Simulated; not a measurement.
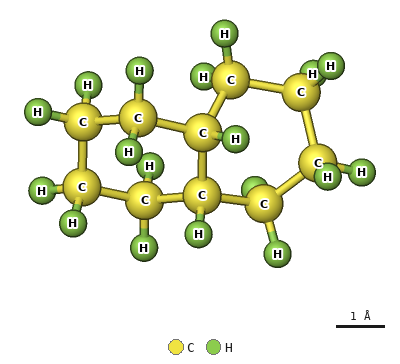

This is the input geometry for a relaxation of C10H18. A ball-and-stick model, seen at a tilt.

The start comes from PBE-D4/def2-SVP.

These are results of RKS PBE0-D4/def2-TZVP, not measurements.

Input file:
```yaml
crystal:
  periodic: [false, false, false]
  atoms:
    - {symbol: C, position_ang: [2.550286, 0.027866, 0.547972]}
    - {symbol: C, position_ang: [1.971209, 1.450843, 0.701104]}
    - {symbol: C, position_ang: [0.430397, 1.477739, 0.536791]}
    - {symbol: C, position_ang: [-0.178194, 0.109087, 0.884388]}
    - {symbol: C, position_ang: [-1.706429, 0.108924, 1.072662]}
    - {symbol: C, position_ang: [-2.493442, 0.177523, -0.240573]}
    - {symbol: C, position_ang: [-2.081093, -0.970810, -1.167317]}
    - {symbol: C, position_ang: [-0.575381, -0.921419, -1.439263]}
    - {symbol: C, position_ang: [0.283767, -0.948239, -0.160264]}
    - {symbol: C, position_ang: [1.785782, -0.765975, -0.515389]}
    - {symbol: H, position_ang: [3.629710, 0.079450, 0.295271]}
    - {symbol: H, position_ang: [2.494451, -0.512947, 1.517386]}
    - {symbol: H, position_ang: [2.255940, 1.857290, 1.694758]}
    - {symbol: H, position_ang: [2.436944, 2.125951, -0.048017]}
    - {symbol: H, position_ang: [0.162166, 1.748292, -0.507347]}
    - {symbol: H, position_ang: [-0.013650, 2.270569, 1.174989]}
    - {symbol: H, position_ang: [0.254253, -0.184428, 1.866731]}
    - {symbol: H, position_ang: [-1.994294, 0.942826, 1.748900]}
    - {symbol: H, position_ang: [-1.994619, -0.828516, 1.599869]}
    - {symbol: H, position_ang: [-2.302946, 1.148573, -0.750373]}
    - {symbol: H, position_ang: [-3.584089, 0.145609, -0.033601]}
    - {symbol: H, position_ang: [-2.646576, -0.931373, -2.122476]}
    - {symbol: H, position_ang: [-2.343974, -1.941281, -0.688006]}
    - {symbol: H, position_ang: [-0.346700, 0.011673, -2.003815]}
    - {symbol: H, position_ang: [-0.263823, -1.756649, -2.103405]}
    - {symbol: H, position_ang: [0.145327, -1.947545, 0.312228]}
    - {symbol: H, position_ang: [1.863901, -0.219462, -1.482430]}
    - {symbol: H, position_ang: [2.261090, -1.753570, -0.690755]}
basis:
  gaussian: {orbitals: def2-TZVP}
hamiltonian: {xc: pbe0, dispersion: d4}
relax: {f_tol: 0.005, max_steps: 150}
```

Command:
```bash
dft run in.yaml --threads 4 --pin off --events-out ev --progress --plain --max-ram 66560MiB --backend cuda --devices 0, --max-vram 37GiB
```

> Predict the outcome.

The atom that moves furthest after the best rigid fit is H13 (0.050 Å). Largest moves by element: H 0.050 Å, C 0.026 Å. Among the contacts that change: C4–C9 1.556 → 1.540 Å, C10–H28 1.110 → 1.094 Å, C10–H27 1.114 → 1.097 Å, C3–C4 1.538 → 1.524 Å. After 5 geometry steps the energy has fallen by 10.6 kJ/mol. The largest force component goes from 0.52 to 0.0021 eV/Å. The run took about 30 s of wall time on a shared GPU.

History of the run:

| step | E − E(0), kJ/mol | largest force component, eV/Å |
| --- | --- | --- |
| 0 | 0.00 | 0.5231 |
| 1 | -9.71 | 0.1529 |
| 2 | -10.60 | 0.0323 |
| 3 | -10.63 | 0.0053 |
| 4 | -10.63 | 0.0010 |
| 5 | -10.63 | 0.0021 |

The structure at the end:

```xyz
28

C     2.5260    0.0244    0.5459
C     1.9509    1.4358    0.7021
C     0.4247    1.4615    0.5215
C    -0.1737    0.1056    0.8770
C    -1.6885    0.1095    1.0648
C    -2.4680    0.1795   -0.2389
C    -2.0631   -0.9658   -1.1526
C    -0.5696   -0.9142   -1.4248
C     0.2810   -0.9413   -0.1566
C     1.7664   -0.7518   -0.5171
H     3.5888    0.0790    0.2948
H     2.4689   -0.5133    1.4982
H     2.2160    1.8276    1.6887
H     2.4185    2.1042   -0.0274
H     0.1727    1.7156   -0.5132
H    -0.0174    2.2480    1.1404
H     0.2562   -0.1800    1.8453
H    -1.9683    0.9355    1.7274
H    -1.9767   -0.8132    1.5845
H    -2.2743    1.1333   -0.7445
H    -3.5422    0.1504   -0.0332
H    -2.6202   -0.9274   -2.0936
H    -2.3209   -1.9193   -0.6740
H    -0.3472    0.0061   -1.9805
H    -0.2629   -1.7394   -2.0766
H     0.1526   -1.9284    0.3071
H     1.8349   -0.1994   -1.4627
H     2.2354   -1.7224   -0.7020
```

The end point in the same view:

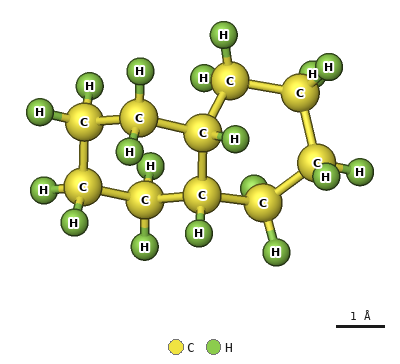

Hardware: one NVIDIA H100 GPU, with 4 threads of AMD EPYC 7R13. The host and GPU were shared, and the program was a development build.
